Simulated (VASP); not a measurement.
# 2H-MoS2 3 layers, 2H (AA') in VASP, part 2 of 3

Wanted: how 2H-MoS2 3 layers, 2H (AA') relaxes, and what it costs to take an electron out.

VASP 6.6.1; LDA, no spin polarisation; plane waves and PAW (S, Mo).

So far: Set-up; Relaxing the slab.

## 2. Relaxing the slab (continued)

Step by step (22 of 40):

| step | energy less that of the first step (eV) | largest force (eV/Å) | pressure (GPa) | volume (Å³) |
| --- | --- | --- | --- | --- |
| 1 | 0.0000 | 1.7021 | -6.81 | 295.90 |
| 3 | -0.5236 | 0.4154 | -0.31 | 279.23 |
| 5 | -0.5642 | 0.1777 | -0.01 | 281.71 |
| 7 | -0.5768 | 0.0896 | 0.10 | 284.36 |
| 8 | -0.5766 | 0.0620 | -0.45 | 285.65 |
| 10 | -0.5775 | 0.0233 | -0.18 | 284.95 |
| 12 | -0.5776 | 0.0243 | -0.18 | 284.97 |
| 14 | -0.5785 | 0.0651 | -0.16 | 285.02 |
| 16 | -0.5796 | 0.2210 | -0.07 | 285.22 |
| 18 | -0.5797 | 0.1799 | -0.10 | 285.17 |
| 20 | -0.5799 | 0.1733 | -0.09 | 285.18 |
| 21 | -0.5802 | 0.1673 | -0.09 | 285.20 |
| 23 | -0.5818 | 0.1561 | -0.09 | 285.29 |
| 25 | -0.5855 | 0.2238 | -0.08 | 285.66 |
| 27 | -0.5923 | 0.0286 | -0.10 | 285.56 |
| 29 | -0.5932 | 0.0871 | -0.11 | 285.50 |
| 31 | -0.5932 | 0.0754 | -0.11 | 285.51 |
| 33 | -0.5939 | 0.0632 | 0.00 | 285.11 |
| 34 | -0.5940 | 0.0582 | 0.05 | 284.92 |
| 36 | -0.5944 | 0.0228 | -0.05 | 285.19 |
| 38 | -0.5944 | 0.0236 | -0.05 | 285.19 |
| 40 | -0.5944 | 0.0068 | -0.01 | 285.19 |

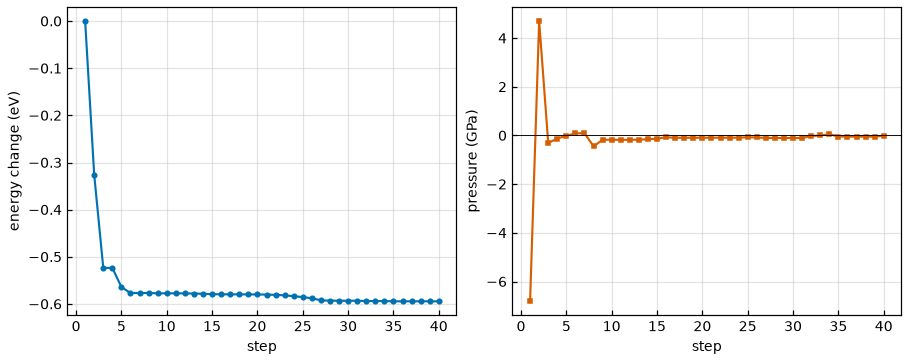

Energy and pressure along the relaxation.

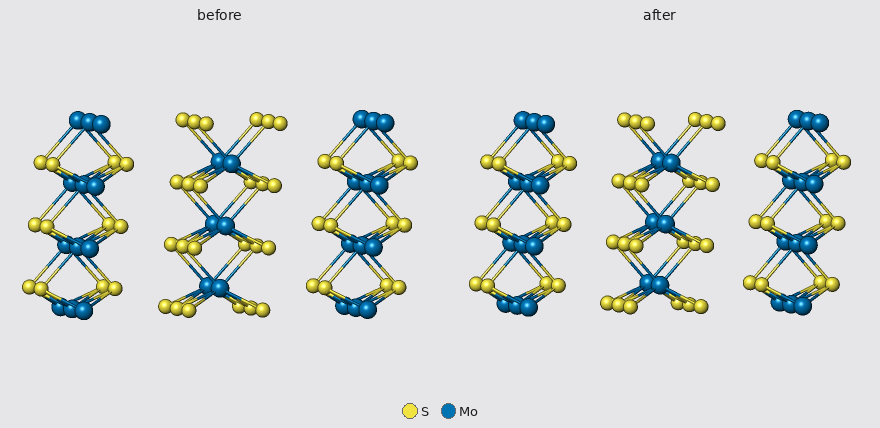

Before and after, at one scale. Bonds to atoms that aren't drawn are left out.

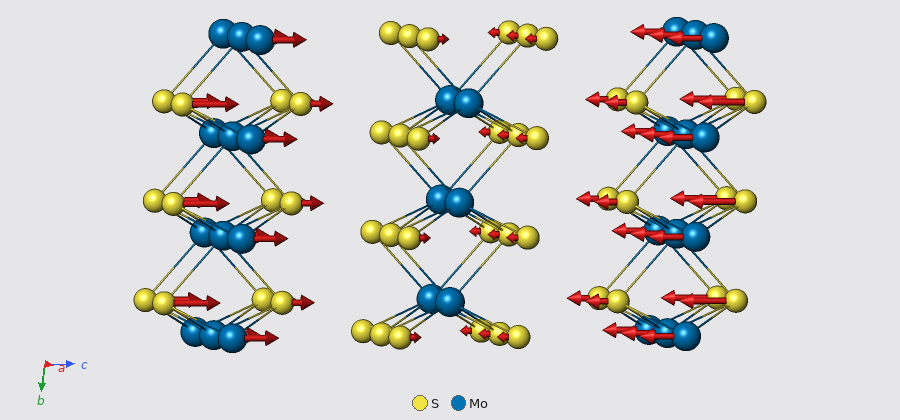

Displacements in the relaxation, exaggerated, measured against the changing cell; the longest in the cell stands for 0.29 Å. Bonds to atoms that aren't drawn are left out. 2×3×1 cells are drawn. Some periodic images of atoms are drawn too.

| cell as run | before | after | change |
| --- | --- | --- | --- |
| a (Å) | 3.180 | 3.122 | -1.8 % |
| b (Å) | 3.180 | 3.122 | -1.8 % |

The atoms that moved most (Å, along periodic axes as changes of fractional coordinates times the final cell, across vacuum about the mean position):

| atom | dx | dy | dz | length |
| --- | --- | --- | --- | --- |
| S1 | 0.000 | 0.000 | 0.289 | 0.289 |
| S6 | 0.000 | 0.000 | -0.289 | 0.289 |
| Mo7 | 0.000 | 0.000 | 0.214 | 0.214 |
| Mo9 | 0.000 | 0.000 | -0.214 | 0.214 |
| S5 | 0.000 | 0.000 | -0.142 | 0.142 |
| S2 | 0.000 | 0.000 | 0.142 | 0.142 |
| S4 | 0.000 | 0.000 | -0.073 | 0.073 |
| S3 | 0.000 | 0.000 | 0.073 | 0.073 |

The relaxed structure:

```cif
data_structure
_symmetry_space_group_name_H-M 'P 1'
_symmetry_Int_Tables_number 1
_cell_length_a 3.1219
_cell_length_b 3.1219
_cell_length_c 33.7878
_cell_angle_alpha 90.000
_cell_angle_beta 90.000
_cell_angle_gamma 120.000
_cell_volume 285.19
loop_
_atom_site_label
_atom_site_type_symbol
_atom_site_fract_x
_atom_site_fract_y
_atom_site_fract_z
_atom_site_occupancy
S1 S 0.33333 0.66667 0.27493 1
S2 S 0.33333 0.66667 0.36713 1
S3 S 0.00000 0.00000 0.45387 1
S4 S 0.00000 0.00000 0.54613 1
S5 S 0.33333 0.66667 0.63287 1
S6 S 0.33333 0.66667 0.72507 1
Mo7 Mo 0.00000 0.00000 0.32098 1
Mo8 Mo 0.33333 0.66667 0.50000 1
Mo9 Mo 0.00000 0.00000 0.67902 1
```

This step gave:

```
electronic cycles              : 221
electrons                      : 54
free energy (TOTEN)            : -73.3564 eV
Fermi energy                   : 1.198 eV
metallic                       : no
dipole moment                  : 0, 0, 0 e·Å
gap on the k-mesh              : 0.9913 eV
least direct gap on the k-mesh : 1.804 eV
```

The run ended after 40 ionic steps, 0.594 eV below its first step, once forces and stress met EDIFFG = -0.02.

## 3. Vacuum level and density of states

A static run writes the electrostatic potential without exchange and correlation (LVHAR), which is flat in the vacuum and gives the level to count from. The dipole correction cancels the field that unlike faces would set up across the vacuum.

INCAR

```
SYSTEM = MoS2
PREC = Normal
ENCUT = 340
EDIFF = 1E-06
NELM = 120
ISMEAR = -1
SIGMA = 0.05
LREAL = .FALSE.
ALGO = Fast
GGA = CA
NBANDS = 49
LASPH = .TRUE.
LORBIT = 11
LWAVE = .FALSE.
LCHARG = .TRUE.
IDIPOL = 3
LDIPOL = .TRUE.
DIPOL = 0.5 0.5 0.5
LVHAR = .TRUE.
LVACPOTAV = .TRUE.
LELF = .TRUE.
NEDOS = 1500
```

POSCAR

```
MoS2
1.0
    3.1218955530      0.0000000000      0.0000000000
   -1.5609477765      2.7036408568      0.0000000000
    0.0000000000      0.0000000000     33.7877932140
S Mo
6 3
Direct
    0.3333333333      0.6666666667      0.2749325444
    0.3333333333      0.6666666667      0.3671274950
    0.0000000000      0.0000000000      0.4538681334
    0.0000000000      0.0000000000      0.5461318666
    0.3333333333      0.6666666667      0.6328725050
    0.3333333333      0.6666666667      0.7250674556
    0.0000000000      0.0000000000      0.3209793731
    0.3333333333      0.6666666667      0.5000000000
    0.0000000000      0.0000000000      0.6790206269
```

KPOINTS

```
Automatic mesh
0
Gamma
12 12 1
0 0 0
```

The projector-augmented-wave data sets are S and Mo (LDA family, release 64).

Launch:

```console
> mpirun -np 4 vasp_std
```

Log:

```text
[banner, memory and clock lines left out]
running    4 mpi-ranks, on    1 nodes
 distrk:  each k-point on    4 cores,    1 groups
 distr:  one band on    1 cores,    4 groups

 POSCAR found type information on POSCAR S Mo
 POSCAR found :  2 types and       9 ions
 LDA part: xc-table for (Slater(with rela. corr.)+CA(PZ))
 , standard interpolation
|                                                                             |
|           W    W    AA    RRRRR   N    N  II  N    N   GGGG   !!!           |
|           W    W   A  A   R    R  NN   N  II  NN   N  G    G  !!!           |
|           W    W  A    A  R    R  N N  N  II  N N  N  G       !!!           |
|           W WW W  AAAAAA  RRRRR   N  N N  II  N  N N  G  GGG   !            |
|           WW  WW  A    A  R   R   N   NN  II  N   NN  G    G                |
|           W    W  A    A  R    R  N    N  II  N    N   GGGG   !!!           |
|                                                                             |
|     The number of bands has been changed from the values supplied in        |
|     The orbitals not found in the WAVECAR file will be initialized with     |
|     random numbers, which is usually adequate. For correlated               |
|     calculations, however, you should redo the groundstate calculation.     |
|     I found NBANDS = 49. Now, NBANDS = 52.                                  |
|                                                                             |

 POSCAR, INCAR and KPOINTS ok, starting setup
 FFT: planning ... GRIDC
 FFT: planning ... GRID_SOFT
 FFT: planning ... GRID
 WAVECAR not read
 entering main loop
       N       E                     dE             d eps       ncg     rms          rms(c)
DAV:   1     0.251521587529E+03    0.25152E+03   -0.17043E+04  1984   0.613E+02
DAV:   2    -0.516491853751E+02   -0.30317E+03   -0.28493E+03  2560   0.170E+02
DAV:   3    -0.770359651350E+02   -0.25387E+02   -0.24819E+02  2488   0.493E+01
DAV:   4    -0.776951870100E+02   -0.65922E+00   -0.65805E+00  2568   0.893E+00
DAV:   5    -0.777144047518E+02   -0.19218E-01   -0.19211E-01  2568   0.148E+00    0.470E+01
RMM:   6    -0.743860062117E+02    0.33284E+01   -0.87759E+00  2087   0.815E+00    0.171E+01
RMM:   7    -0.738938280118E+02    0.49218E+00   -0.27463E+00  2080   0.468E+00    0.123E+01
RMM:   8    -0.733825192429E+02    0.51131E+00   -0.14579E+00  2259   0.365E+00    0.231E+00
RMM:   9    -0.733432817276E+02    0.39238E-01   -0.15049E-01  2411   0.160E+00    0.613E-01
RMM:  10    -0.733433747381E+02   -0.93010E-04   -0.23706E-02  2496   0.552E-01    0.442E-01
RMM:  11    -0.733432233931E+02    0.15134E-03   -0.37033E-03  2507   0.228E-01    0.207E-01
RMM:  12    -0.733434856259E+02   -0.26223E-03   -0.12122E-03  2635   0.116E-01    0.487E-02
RMM:  13    -0.733436356898E+02   -0.15006E-03   -0.29115E-04  2530   0.560E-02    0.195E-02
RMM:  14    -0.733438097824E+02   -0.17409E-03   -0.11201E-04  2524   0.334E-02    0.262E-02
RMM:  15    -0.733439579564E+02   -0.14817E-03   -0.39176E-05  2567   0.176E-02    0.853E-03
RMM:  16    -0.733440849192E+02   -0.12696E-03   -0.15309E-05  2509   0.102E-02    0.123E-02
RMM:  17    -0.733442195177E+02   -0.13460E-03   -0.17752E-05  2493   0.963E-03    0.703E-03
RMM:  18    -0.733442447863E+02   -0.25269E-04   -0.30421E-06  2258   0.497E-03    0.260E-03
RMM:  19    -0.733442695557E+02   -0.24769E-04   -0.15683E-06  2001   0.322E-03    0.131E-03
RMM:  20    -0.733442748349E+02   -0.52791E-05   -0.24515E-07  1720   0.149E-03    0.945E-04
RMM:  21    -0.733442819715E+02   -0.71367E-05   -0.23930E-07  1745   0.111E-03    0.100E-03
RMM:  22    -0.733442823313E+02   -0.35977E-06   -0.38397E-08  1272   0.687E-04
|                                                                             |
|           W    W    AA    RRRRR   N    N  II  N    N   GGGG   !!!           |
|           W    W   A  A   R    R  NN   N  II  NN   N  G    G  !!!           |
|           W    W  A    A  R    R  N N  N  II  N N  N  G       !!!           |
|           W WW W  AAAAAA  RRRRR   N  N N  II  N  N N  G  GGG   !            |
|           WW  WW  A    A  R   R   N   NN  II  N   NN  G    G                |
|           W    W  A    A  R    R  N    N  II  N    N   GGGG   !!!           |
|                                                                             |
|     Did not find any points to average over, which means that no vacuum     |
|     field-free region was found. Please increase the size of  your cell     |
|     in the dimension of the dipole correction to obtain accurate            |
|     workfunction values.                                                    |
|                                                                             |

   1 F= -.73344282E+02 E0= -.73344281E+02  d E =-.231222E-05
```

It took 51 s on 4 MPI ranks of Intel Xeon Platinum 8488C (Sapphire Rapids), shared host; peak memory 0.59 GiB; 3.3 min of CPU time.

Parts of OUTCAR (step 3):

```text
  LATTYP: Found a hexagonal cell.
 ALAT       =     3.1218955530
 C/A-ratio  =    10.8228454926

The static configuration has the point symmetry D_3h.

 Found     19 irreducible k-points:

   k-points           NKPTS =     19   k-points in BZ     NKDIM =     19   number of bands    NBANDS=     52

   dimension x,y,z NGX =    14 NGY =   14 NGZ =  160
   dimension x,y,z NGXF=    28 NGYF=   28 NGZF=  320

   ENCUT  =  340.0 eV  24.99 Ry    5.00 a.u.   4.69  4.69 50.80*2*pi/ulx,y,z

   NELECT =      54.0000    total number of electrons

 E-fermi :   1.1976

 k-point     1 :       0.0000    0.0000    0.0000
  band No.  band energies     occupation
    ...
     23      -1.2934      2.00000
     24      -0.9204      2.00000
     25      -0.2948      2.00000
     26       0.4059      2.00000
     27       0.7483      1.99975
     28       3.0626      0.00000
     29       3.0626      0.00000
     30       3.0830      0.00000
     31       3.0830      0.00000
     32       3.1014      0.00000
    ...

 k-point     2 :       0.0833   -0.0000    0.0000
  band No.  band energies     occupation
    ...
     23      -1.0821      2.00000
     24      -0.6395      2.00000
     25      -0.2853      2.00000
     26       0.3247      2.00000
     27       0.5666      1.99999
     28       2.9353      0.00000
     29       2.9467      0.00000
     30       2.9575      0.00000
     31       3.0347      0.00000
     32       3.0655      0.00000
    ...

  Total       -0.1291257     -0.1291257     -0.3223782      0.0000000      0.0000000     -0.0000000
  in kB       -0.7254307     -0.7254307     -1.8111275      0.0000000      0.0000000     -0.0000000
  external PRESSURE =      -1.0873297 kB  Pullay stress =       0.0000000 kB

  energy-cutoff  :      340.00
  volume of cell :      285.19
      direct lattice vectors                 reciprocal lattice vectors
     3.121895553  0.000000000  0.000000000     0.320318211  0.184935806  0.000000000
    -1.560947776  2.703640857  0.000000000     0.000000000  0.369871611  0.000000000
     0.000000000  0.000000000 33.787793214     0.000000000  0.000000000  0.029596488

 POSITION                                       TOTAL-FORCE (eV/Angst)
 -----------------------------------------------------------------------------------
     -0.00000      1.80243      9.28936        -0.000000     -0.000000      0.001738
     -0.00000      1.80243     12.40443         0.000000     -0.000000     -0.005214
      0.00000      0.00000     15.33520         0.000000     -0.000000      0.004737
      0.00000      0.00000     18.45259        -0.000000     -0.000000     -0.004737
     -0.00000      1.80243     21.38337         0.000000      0.000000      0.005214
     -0.00000      1.80243     24.49843        -0.000000      0.000000     -0.001738
      0.00000      0.00000     10.84518        -0.000000     -0.000000      0.006213
     -0.00000      1.80243     16.89390        -0.000000     -0.000000     -0.000000
      0.00000      0.00000     22.94261        -0.000000     -0.000000     -0.006213
 -----------------------------------------------------------------------------------
    total drift:                                0.000007     -0.000004     -0.000000

  FREE ENERGIE OF THE ION-ELECTRON SYSTEM (eV)
  ---------------------------------------------------
  free  energy   TOTEN  =       -73.3442823313 eV

  energy  without entropy=      -73.3442800191  energy(sigma->0) =      -73.34428118

 vacuum level on the upper side and lower side of the slab         6.284         6.284

 total charge
# of ion       s       p       d       tot
------------------------------------------
    1        1.363   2.339   0.000   3.702
    2        1.364   2.334   0.000   3.698
    3        1.364   2.334   0.000   3.698
    4        1.364   2.334   0.000   3.698
    5        1.364   2.334   0.000   3.698
    6        1.363   2.339   0.000   3.702
    7        0.437   0.644   4.501   5.582
    8        0.436   0.642   4.501   5.580
    9        0.437   0.644   4.501   5.582
--------------------------------------------------
tot          9.492  15.943  13.504  38.939

[... 2 parts as in an earlier step ...]

[... 7 further parts left out ...]
```

Numbers from this step:

* electronic cycles: 22
* free energy (TOTEN): -73.3443 eV
* vacuum levels: 6.284, 6.284 eV
* ionisation potentials of the upper and lower face: 5.536, 5.536 eV
* electron affinities of the upper and lower face: 4.544, 4.544 eV

The density of states has structure finer than the step of the table below, so its rows give means over 1 eV, whole bins alone (the curve runs from -12.0 to 8.88 eV). Peaks (eV: height): total -3.8: 13.0, -2.5: 10.4, -1.4: 11.1, 2.3: 14.2; S s -4.4: 0.404, 2.3: 0.210, 7.6: 0.277, 8.3: 0.249; S p -5.8: 3.22, -4.5: 3.06, -3.8: 4.45, -2.4: 4.11; Mo s -4.4: 0.567, 6.7: 0.498, 7.6: 0.565, 8.0: 0.465; Mo p -2.1: 0.505, -1.4: 0.405, 8.0: 0.401, 8.4: 0.523.

Means over bins of 0.077 eV. Table of density of states by energy, zero at the valence-band top; means over each step; values in states/eV/cell:

| energy (eV) | total | S s | S p | Mo s | Mo p | Mo d |
| --- | --- | --- | --- | --- | --- | --- |
| -8 | 0 | 0 | 0 | 0 | 0 | 0 |
| -7 | 0.766 | 0.0108 | 0.233 | 0.0838 | 0.0162 | 0.119 |
| -6 | 7.47 | 0.0782 | 2.35 | 0.333 | 0.226 | 1.84 |
| -5 | 5.10 | 0.154 | 1.65 | 0.174 | 0.187 | 1.24 |
| -4 | 8.87 | 0.206 | 2.97 | 0.237 | 0.289 | 2.66 |
| -3 | 6.31 | 0.0808 | 2.19 | 0.0390 | 0.216 | 2.18 |
| -2 | 7.63 | 0.102 | 3.10 | 0.0385 | 0.427 | 1.79 |
| -1 | 5.56 | 0.0483 | 1.29 | 0.0410 | 0.168 | 2.78 |
| 0 | 0.220 | 0.00533 | 0.0589 | 0.00518 | 0.00227 | 0.107 |
| 1 | 1.83 | 0.0297 | 0.257 | 0.0180 | 0.0186 | 1.07 |
| 2 | 11.6 | 0.140 | 2.06 | 0.0792 | 0.118 | 6.90 |
| 3 | 5.89 | 0.113 | 1.31 | 0.0125 | 0.0633 | 2.92 |
| 4 | 4.29 | 0.123 | 1.12 | 0.00300 | 0.0169 | 2.02 |
| 5 | 0.614 | 0.0205 | 0.0803 | 0.0128 | 0.00149 | 0.176 |
| 6 | 2.74 | 0.0410 | 0.110 | 0.318 | 0.112 | 0.175 |
| 7 | 4.80 | 0.114 | 0.233 | 0.370 | 0.216 | 0.245 |
| 8 | 7.17 | 0.226 | 0.402 | 0.413 | 0.360 | 0.362 |

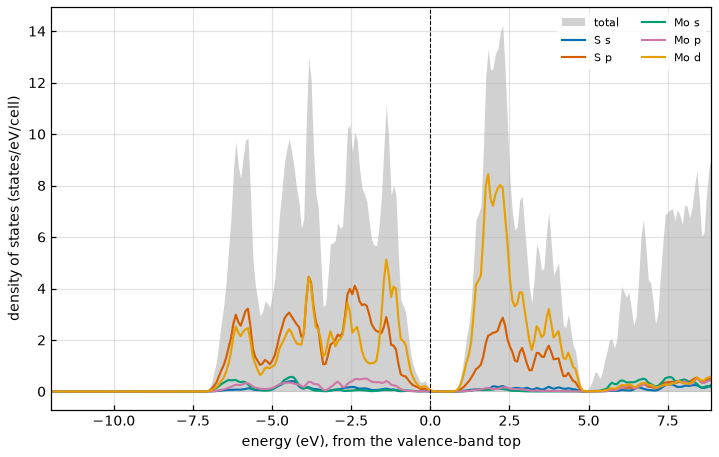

Density of states against energy.

The planar average of the electrostatic potential oscillates, so the rows of the table below give means over windows of 2.5 Å about each position, cut where the curve ends. Its maxima inside the range that stand out by 2 % of the span (Å: eV): 10.1: -6.27, 11.6: -6.21, 13.8: 4.10, 16.2: -6.21, 17.6: -6.21, 20.0: 4.10, 22.2: -6.21, 23.7: -6.27. Its minima: 9.3: -15.8, 10.9: -9.70, 12.4: -15.8, 15.3: -15.7, 16.9: -9.71, 18.5: -15.7, 21.4: -15.8, 22.9: -9.70, 24.5: -15.8.

Zero at the Fermi level. Table of planar average of the electrostatic potential by height; means over each step:

| height (Å) | planar average of the electrostatic potential (eV) |
| --- | --- |
| 0.0 | 5.09 |
| 2.5 | 5.09 |
| 5.0 | 5.09 |
| 7.5 | 3.80 |
| 10.0 | -10.1 |
| 12.5 | -6.71 |
| 15.0 | -5.62 |
| 17.5 | -9.96 |
| 20.0 | -1.33 |
| 22.5 | -9.50 |
| 25.0 | -4.80 |
| 27.5 | 5.06 |
| 30.0 | 5.09 |
| 32.5 | 5.09 |

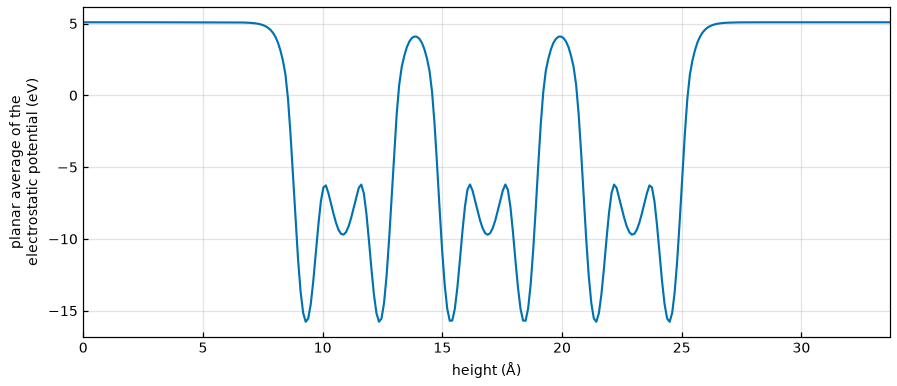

Planar average of the electrostatic potential, plotted against height.

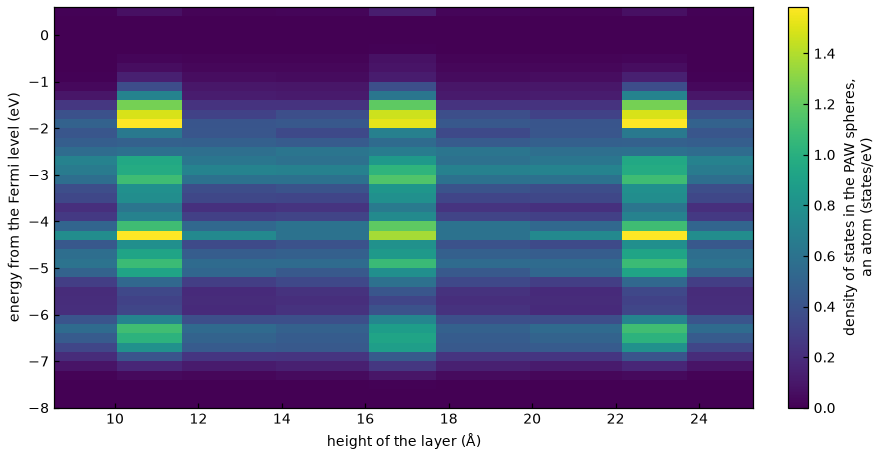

Density of states in the PAW spheres, an atom over height of the layer and energy from the Fermi level.

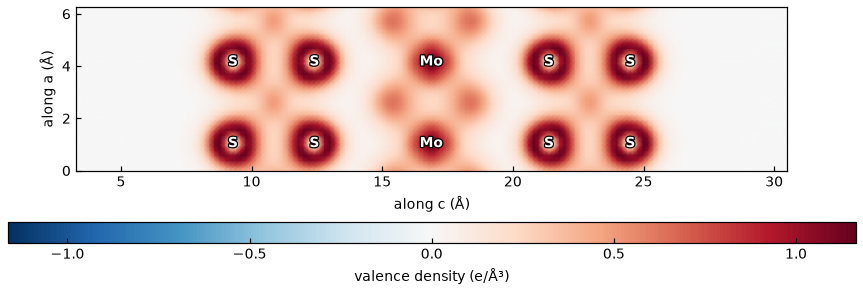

Valence density in the ca plane at fractional y = 0.667, with atoms of S and Mo within 0.2 Å of it. It is the smooth field of the valence electrons, not physical close to the nuclei. The far vacuum is left out of the map.

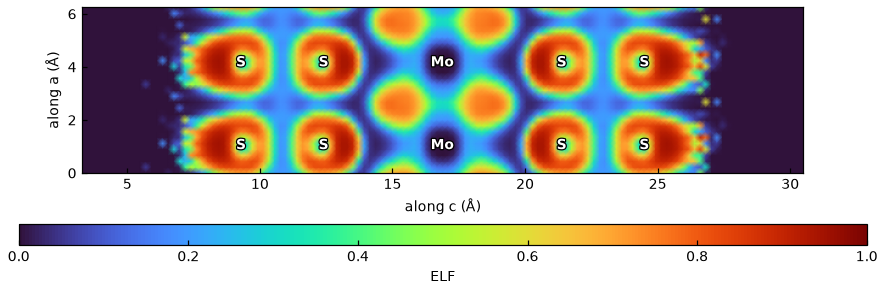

ELF in the ca plane at fractional y = 0.667, with atoms of S and Mo within 0.2 Å of it. It is the smooth field of the valence electrons, not physical close to the nuclei. The far vacuum is left out of the map.

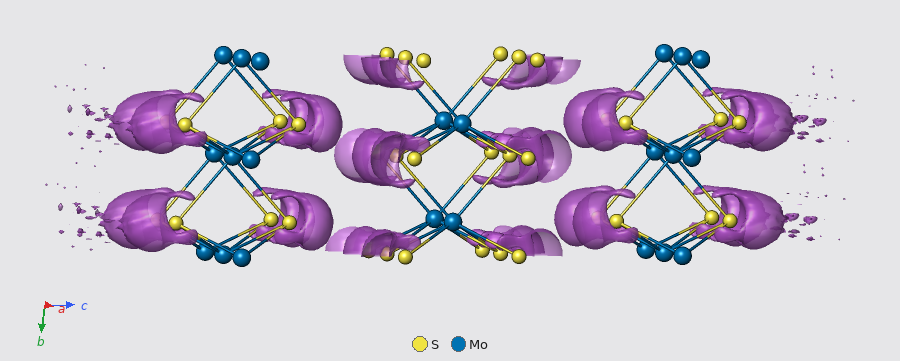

Surface of ELF = 0.85. 2×2×1 cells are drawn. Bonds to atoms that aren't drawn are left out.

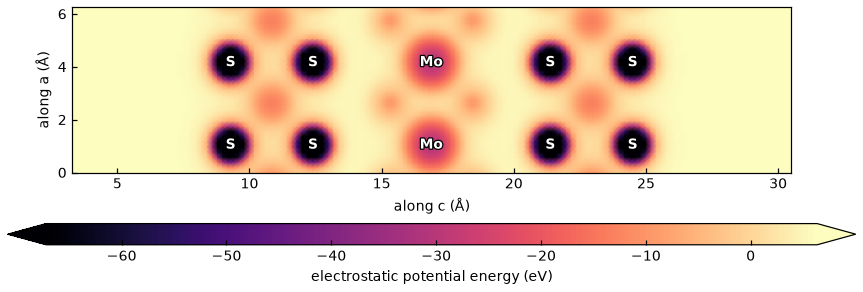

Electrostatic potential energy in the ca plane at fractional y = 0.667, with atoms of S and Mo within 0.2 Å of it. With pseudopotentials it is smooth inside the atoms' cores, unlike the true potential. The far vacuum is left out of the map.

The map of layer states is cut here 0.5 eV above the Fermi level, so it leaves out the states above that.

The vacuum level lies 5.54 eV above the highest filled level at the upper face; both faces agree, as the slab has next to no dipole.

The program found no field-free point at its default tolerance, but its printed level agrees with the flat part of the planar average.

(Continued in part 3 of 3.)

[Lines on the potential files, build, host, timing and source positions are cut from VASP's logs without a mark.]

[Logs are printed without paths, hosts, clocks, repeated set-up lines and the standing remarks that a program may print on its own settings, such as how far it seeks lower states.]

[Hosts, paths, dates, database ids (printed as entryN), source tags and the programs' standing remarks are cut or masked in the printed files.]

[Runs that stopped without an error message from VASP are left out.]

[In band tables of VASP the shares of atoms and orbitals are scaled to a sum of 1 inside the atoms' spheres.]
